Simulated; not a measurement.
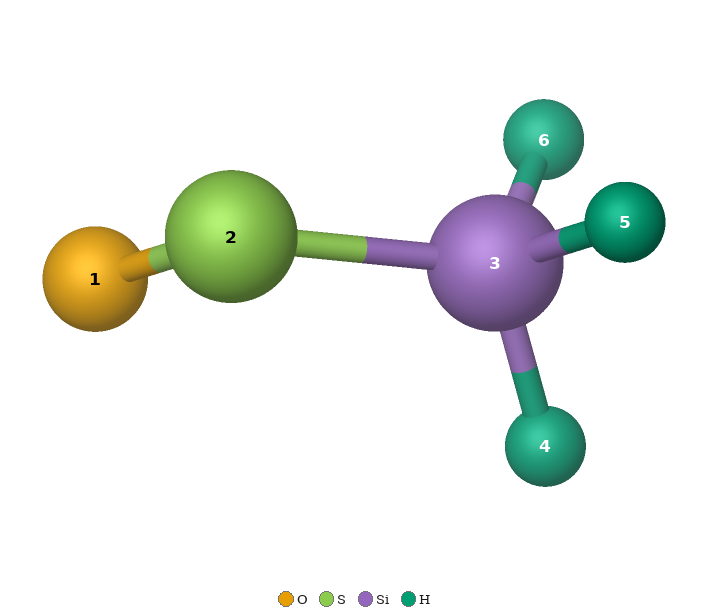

Atoms carry their numbers in the input. The species has charge −1 and is a spin singlet. Computed geometry: PBE0-D4/def2-TZVPD optimisation. No frequency run is at hand to confirm it as a minimum.

Which atoms are bonded, and how long are the bonds?

```csv
bond,length (Å),order
O1–S2,1.569,single
S2–Si3,2.115,single
Si3–H4,1.508,single
Si3–H5,1.504,single
Si3–H6,1.508,single
```

The PBE0-D4/def2-TZVPD relaxation behind this (6 atoms in its input) needed 30 s of wall time on 2 threads of Intel Xeon Platinum 8175M. The host was shared, so the time is rough. The program was a development build.
